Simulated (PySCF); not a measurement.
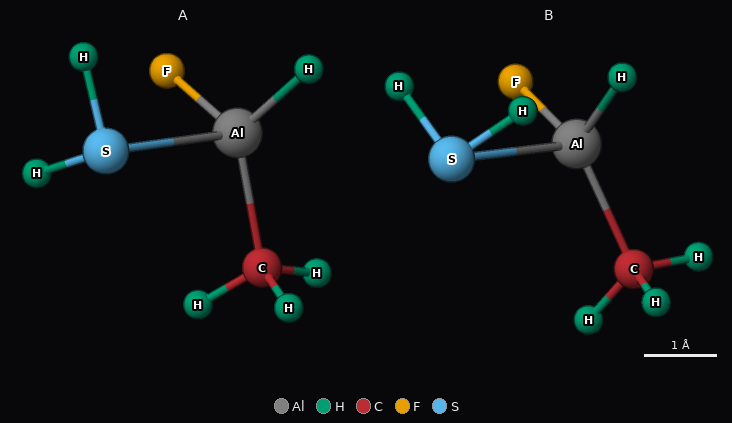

Two geometries of CH$_{6}$AlFS (started from a transition state, displaced along its imaginary mode), drawn at one scale. One is the start of a relaxation, the other its converged end. Style: ball-and-stick. Shown from a free direction.

All numbers below come from PySCF 2.14.0, RKS PBE0-D4/def2-TZVP, density fitting. 

Which of the two is the end point?

Structure A is the relaxed one. After 63 geometry steps the energy has fallen by 23.0 kcal/mol. An H atom moves most after the best rigid fit: 1.27 Å. By element the largest moves are H 1.27 Å, Al 0.41 Å, F 0.38 Å, S 0.32 Å, C 0.08 Å. Some distances before and after: H–S 1.195 → 1.344 Å, Al–S 2.500 → 2.564 Å, Al–F 1.712 → 1.675 Å, Al–H 1.569 → 1.590 Å. Among the angles between lasting bonds that change: Al–S–H 51.0° → 93.0°, H–Al–S 80.3° → 96.9°, C–Al–S 109.7° → 100.8°. Among other motions, groups turn about Al–S by about 65°.

The PBE0-D4/def2-TZVP run behind this (10 atoms in its input) took 20 min of wall time on 4 threads of Intel Xeon at 2.5 GHz. The host was shared with other jobs.
